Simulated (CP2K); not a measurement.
**SiO2 (silicon dioxide molecule): PBE0/TZV2P-MOLOPT-PBE0-GTH (core potential)**

What is the energy change on altering one bond length of SiO2 (silicon dioxide molecule) at PBE0/TZV2P-MOLOPT-PBE0-GTH (core potential)? 

The calculation is run with CP2K 2026.2.

4 further runs of the same task are left out: 2 that didn't finish, 2 set aside as unsound or not needed.

### Step 1. The structure to begin with

The species is SiO2 (3 atoms), meant as a singlet with charge 0. As SMILES, `O=[Si]=O`. Geometry: relaxed at PBE0-D4/def2-TZVP.

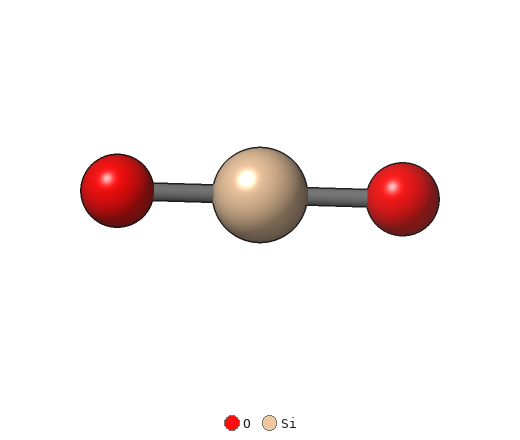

The structure, seen from a chosen angle (oxygen red, silicon light orange).

### Step 2. The energy at PBE0/TZV2P-MOLOPT-PBE0-GTH (core potential)

calc.inp reads:

```
&FORCE_EVAL
  METHOD QS
  &DFT
    BASIS_SET_FILE_NAME BASIS_MOLOPT_UZH
    BASIS_SET_FILE_NAME BASIS_ADMM_UZH
    POTENTIAL_FILE_NAME POTENTIAL_UZH
    CHARGE 0
    MULTIPLICITY 1
    &QS
      METHOD GPW
      EPS_DEFAULT 1.0E-10
    &END
    &MGRID
      CUTOFF 400
      REL_CUTOFF 50
      NGRIDS 4
    &END
    &POISSON
      PERIODIC NONE
      POISSON_SOLVER MULTIPOLE
    &END
    &SCF
      SCF_GUESS ATOMIC
      EPS_SCF 1.0E-06
      MAX_SCF 30
      &OT ON
        MINIMIZER DIIS
        PRECONDITIONER FULL_SINGLE_INVERSE
      &END
      &OUTER_SCF
        EPS_SCF 1.0E-06
        MAX_SCF 8
      &END
    &END
    &XC
      &XC_FUNCTIONAL
        &PBE
          SCALE_X 0.75
          SCALE_C 1.0
        &END
      &END
      &HF
        FRACTION 0.25
        &SCREENING
          EPS_SCHWARZ 1.0E-09
          SCREEN_ON_INITIAL_P F
        &END
        &INTERACTION_POTENTIAL
          POTENTIAL_TYPE COULOMB
        &END
        &MEMORY
          MAX_MEMORY 1050
        &END
      &END
    &END
    &AUXILIARY_DENSITY_MATRIX_METHOD
      ADMM_TYPE ADMMS
      EXCH_CORRECTION_FUNC PBEX
    &END
    &PRINT
      &MOMENTS
        PERIODIC F
        REFERENCE COM
        MAX_MOMENT 1
      &END
      &MO_CUBES
        NLUMO 3
        NHOMO -1
        WRITE_CUBE F
      &END
      &HIRSHFELD OFF
      &END
    &END
  &END
  &SUBSYS
    &CELL
      ABC [angstrom] 8.4 9.5 8
      PERIODIC NONE
    &END
    &COORD
      UNIT bohr
      O      1.3185186     2.3236072     0.9803143
      Si    -0.0000189     0.0000000     0.0000000
      O     -1.3185186    -2.3236261    -0.9803143
    &END
    &TOPOLOGY
      &CENTER_COORDINATES
      &END
    &END
    &KIND O
      BASIS_SET ORB TZV2P-MOLOPT-PBE0-GTH-q6
      BASIS_SET AUX_FIT admm-tzp-q6
      POTENTIAL GTH-PBE0-q6
    &END
    &KIND Si
      BASIS_SET ORB TZV2P-MOLOPT-PBE0-GTH-q4
      BASIS_SET AUX_FIT admm-tzp-q4
      POTENTIAL GTH-PBE0-q4
    &END
  &END
&END
&GLOBAL
  PROJECT calc
  RUN_TYPE ENERGY
  PRINT_LEVEL MEDIUM
&END
```

On the command line:

```console
$ OMP_NUM_THREADS=1 cp2k.psmp -i calc.inp -o calc.out
```

The log of the run:

```text
CP2K| version string:                                       CP2K version 2026.2
[...]
 GLOBAL| Method name                                                        CP2K
[...]
 GLOBAL| Run type                                                         ENERGY
[...]
 DFT| Spin restricted Kohn-Sham (RKS) calculation                            RKS
 DFT| Multiplicity                                                             1
[...]
 DFT| Charge                                                                   0
[...]
 FUNCTIONAL| PBE:
 QS| Method:                                                                 GPW
[...]
 QS| Density cutoff [a.u.]:                                                200.0
[...]
 QS| Relative density cutoff [a.u.]:                                        25.0
[...]
                             - Atoms:                                          3
[...]
                             - Spherical basis functions:                     87
[...]
 Number of electrons:                                                         16
[...]
     1 OT DIIS     0.80E-01    2.0     0.15825209       -33.6320809739 -3.36E+01
[...]
     9 OT DIIS     0.80E-01    1.6     0.00000071       -35.9274327383 -1.48E-10
  *** SCF run converged in     9 steps ***
[...]
  Overlap energy of the core charge distribution:               0.00000039754008
  Self energy of the core charge distribution:                -92.44682786069653
  Core Hamiltonian energy:                                     25.54213083952667
  Hartree energy:                                              39.08249489040526
  Exchange-correlation energy:                                 -6.24402730961951
  Hartree-Fock Exchange energy:                                -1.86120369550005
  Total energy:                                               -35.92743273834406
[...]
                     Mulliken Population Analysis
 #  Atom  Element  Kind  Atomic population                           Net charge
       1     O        1          6.334563                             -0.334563
       2     Si       2          3.330876                              0.669124
       3     O        1          6.334561                             -0.334561
 # Total charge                             16.000000                 -0.000000
[...]
  Dipole moment [Debye]
    X= -0.5244798E-04 Y=  0.2742592E-04 Z= -0.2655595E-05  Total=      0.0000592
[...]
 HOMO - LUMO gap [eV] :    6.355171
 ENERGY| Total FORCE_EVAL ( QS ) energy [hartree]            -35.927432738344059
[...]
```

Run time: 64 s. Hardware: 1 thread of Arm Neoverse V1, shared host; peak memory 0.68 GiB.

### Step 3. The distorted shape

gas.inp reads:

```
&GLOBAL
  PROJECT gas
  RUN_TYPE ENERGY
  PRINT_LEVEL MEDIUM
&END GLOBAL
&FORCE_EVAL
  METHOD QUICKSTEP
  &DFT
    BASIS_SET_FILE_NAME BASIS_MOLOPT_UZH
    BASIS_SET_FILE_NAME BASIS_ADMM_UZH
    POTENTIAL_FILE_NAME POTENTIAL_UZH
    CHARGE 0
    MULTIPLICITY 1
    # Quickstep
    &QS
      METHOD GPW
      EPS_DEFAULT 1.0E-10
    &END QS
    # real-space grids
    &MGRID
      CUTOFF 400
      REL_CUTOFF 50
      NGRIDS 4
    &END MGRID
    &POISSON
      PERIODIC NONE
      POISSON_SOLVER MULTIPOLE
    &END POISSON
    &SCF
      SCF_GUESS ATOMIC
      EPS_SCF 1.0E-06
      MAX_SCF 80
      ADDED_MOS 5
      &DIAGONALIZATION
        ALGORITHM STANDARD
      &END DIAGONALIZATION
      &MIXING
        METHOD DIRECT_P_MIXING
        ALPHA 0.4
      &END MIXING
    &END SCF
    # exchange and correlation
    &XC
      &XC_FUNCTIONAL
        &PBE
          SCALE_X 0.75
          SCALE_C 1.0
        &END PBE
      &END XC_FUNCTIONAL
      &HF
        FRACTION 0.25
        &SCREENING
          EPS_SCHWARZ 1.0E-09
          SCREEN_ON_INITIAL_P F
        &END SCREENING
        &INTERACTION_POTENTIAL
          POTENTIAL_TYPE COULOMB
        &END INTERACTION_POTENTIAL
        &MEMORY
          MAX_MEMORY 1050
        &END MEMORY
      &END HF
    &END XC
    &AUXILIARY_DENSITY_MATRIX_METHOD
      ADMM_TYPE ADMMS
      EXCH_CORRECTION_FUNC PBEX
    &END AUXILIARY_DENSITY_MATRIX_METHOD
    # extra output
    &PRINT
      &MOMENTS
        PERIODIC F
        REFERENCE COM
        MAX_MOMENT 1
      &END MOMENTS
      &MO ON
        ENERGIES T
        OCCUPATION_NUMBERS T
        NDIGITS 6
        &EACH
          QS_SCF 0
        &END EACH
        ADD_LAST NUMERIC
      &END MO
      &HIRSHFELD OFF
      &END HIRSHFELD
    &END PRINT
  &END DFT
  &SUBSYS
    &CELL
      ABC [angstrom] 8.6 9.8 8.2
      PERIODIC NONE
    &END CELL
    &COORD
      O      5.102384     6.314034     4.696569
      Si     4.195336     4.715576     4.022191
      O      3.497615     3.485967     3.503431
    &END COORD
    &KIND O
      BASIS_SET ORB TZV2P-MOLOPT-PBE0-GTH-q6
      BASIS_SET AUX_FIT admm-tzp-q6
      POTENTIAL GTH-PBE0-q6
    &END KIND
    &KIND Si
      BASIS_SET ORB TZV2P-MOLOPT-PBE0-GTH-q4
      BASIS_SET AUX_FIT admm-tzp-q4
      POTENTIAL GTH-PBE0-q4
    &END KIND
  &END SUBSYS
&END FORCE_EVAL
```

On the command line:

```console
$ OMP_NUM_THREADS=1 cp2k.psmp -i gas.inp -o gas.out
```

The log of the run:

```text
CP2K| version string:                                       CP2K version 2026.2
[...]
 GLOBAL| Method name                                                        CP2K
[...]
 GLOBAL| Run type                                                         ENERGY
[...]
 DFT| Spin restricted Kohn-Sham (RKS) calculation                            RKS
 DFT| Multiplicity                                                             1
[...]
 DFT| Charge                                                                   0
[...]
 FUNCTIONAL| PBE:
 QS| Method:                                                                 GPW
[...]
 QS| Density cutoff [a.u.]:                                                200.0
[...]
 QS| Relative density cutoff [a.u.]:                                        25.0
[...]
                             - Atoms:                                          3
[...]
                             - Spherical basis functions:                     87
[...]
 Number of electrons:                                                         16
[...]
     1 P_Mix/Diag. 0.40E+00    1.9     1.18187889       -34.3389680309 -3.43E+01
[...]
    22 DIIS/Diag.  0.20E-06    1.5     0.00000065       -35.8258157246 -9.95E-13
  *** SCF run converged in    22 steps ***
[...]
  Overlap energy of the core charge distribution:               0.00000019877639
  Self energy of the core charge distribution:                -92.44682786069653
  Core Hamiltonian energy:                                     24.98651556434607
  Hartree energy:                                              39.53779060911385
  Exchange-correlation energy:                                 -6.10120729235778
  Hartree-Fock Exchange energy:                                -1.80208694373802
  Total energy:                                               -35.82581572455602
[...]
                     Mulliken Population Analysis
 #  Atom  Element  Kind  Atomic population                           Net charge
       1     O        1          6.527484                             -0.527484
       2     Si       2          3.158272                              0.841728
       3     O        1          6.314244                             -0.314244
 # Total charge                             16.000000                 -0.000000
[...]
  Dipole moment [Debye]
    X= -0.4568567E+00 Y= -0.7885857E+00 Z= -0.3409182E+00  Total=      0.9730420
 ENERGY| Total FORCE_EVAL ( QS ) energy [hartree]            -35.825815724556023
[...]
```

It took 35 s on 1 thread of Arm Neoverse V1, shared host; peak memory 0.68 GiB.

### Step 4. Results

At PBE0/TZV2P-MOLOPT-PBE0-GTH (core potential):

| quantity | value |
| --- | --- |
| first shape: total energy | -35.92743 Eh |
| first shape: dipole moment | 0.00 D |
| first shape: HOMO energy | -9.93 eV |
| first shape: LUMO energy | -3.57 eV |
| first shape: HOMO–LUMO gap | 6.36 eV |
| distorted shape: total energy | -35.82582 Eh |
| distorted shape: dipole moment | 0.97 D |
| distorted shape: HOMO energy | -8.93 eV |
| distorted shape: LUMO energy | -4.71 eV |
| distorted shape: HOMO–LUMO gap | 4.22 eV |
| energy change with the O1–Si2 bond stretched from 1.506 to 1.958 Å | 2.765 eV |

**Reading.** With the O1–Si2 bond stretched from 1.506 to 1.958 Å the energy rises by 2.77 eV (267 kJ/mol).
